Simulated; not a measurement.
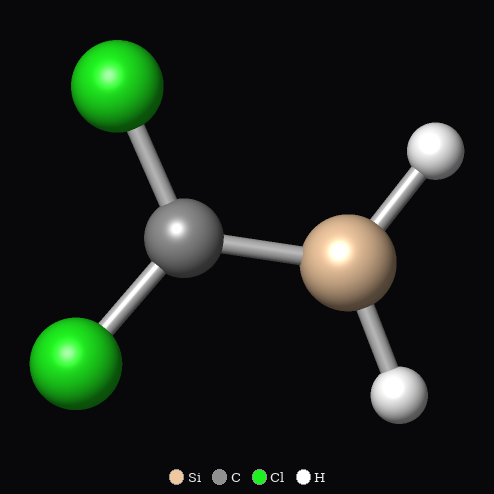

The picture comes from a calculation with the program.

A ball-and-stick model of a molecule.

What does the picture show?

It has 6 atoms: 1 carbon, 2 hydrogen, 2 chlorine and 1 silicon (CH2Cl2Si). All atoms lie on one plane. Coordination: 1 Si trigonal planar; 1 C trigonal planar.

The run behind this (6 atoms in its input) took 5.5 s on 2 threads of Arm Neoverse V2. The host was shared, and the program was a development build.
